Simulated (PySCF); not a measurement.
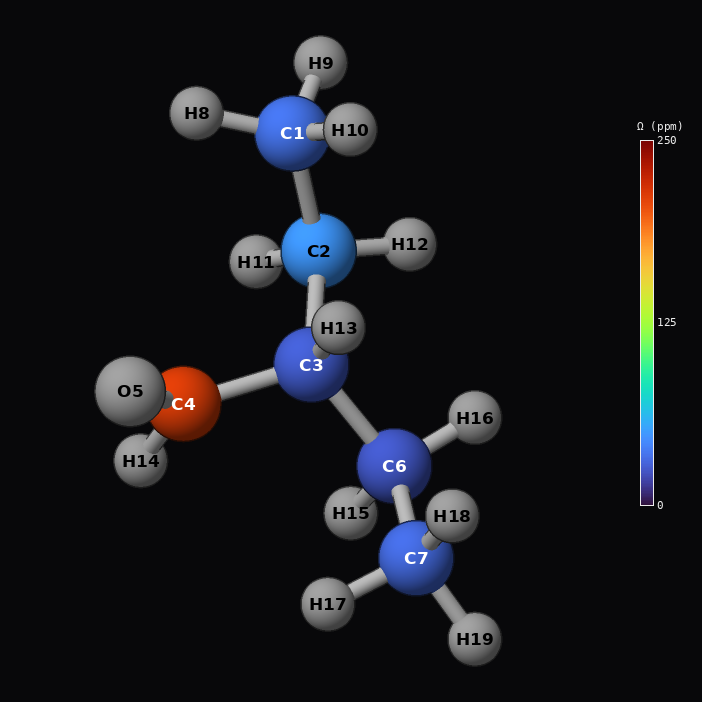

The C atoms are coloured by the span of their shielding tensor. Geometry: a frame of a GFN2-xTB molecular-dynamics simulation, not a minimum. Method: GIAO PBE0/pcSseg-1 NMR shielding, non-relativistic, gas phase (PySCF 2.14.0). Principal shieldings σ11 ≤ σ22 ≤ σ33, span Ω = σ33 − σ11, skew κ = 3(σiso − σ22)/Ω.

**Which C atom has the most anisotropic shielding?**

C4, with a span of 211 ppm.

Give the shielding tensors of the C atoms.

| atom | σ11 | σ22 | σ33 | σiso | Ω | κ |
| --- | --- | --- | --- | --- | --- | --- |
| C1 | 149.5 | 172.3 | 185.0 | 168.9 | 35.5 | −0.28 |
| C2 | 127.5 | 164.0 | 176.8 | 156.1 | 49.3 | −0.48 |
| C3 | 105.1 | 124.9 | 132.6 | 120.9 | 27.4 | −0.44 |
| C4 | −132.2 | −36.6 | 79.2 | −29.9 | 211.4 | 0.10 |
| C6 | 143.1 | 166.0 | 168.8 | 159.3 | 25.7 | −0.78 |
| C7 | 156.4 | 174.7 | 188.9 | 173.3 | 32.5 | −0.13 |

Shieldings and span in ppm.

Timing: the PBE0/pcSseg-1 NMR shielding run behind this (19 atoms in its input) needed 67 s on one thread (processor not recorded).
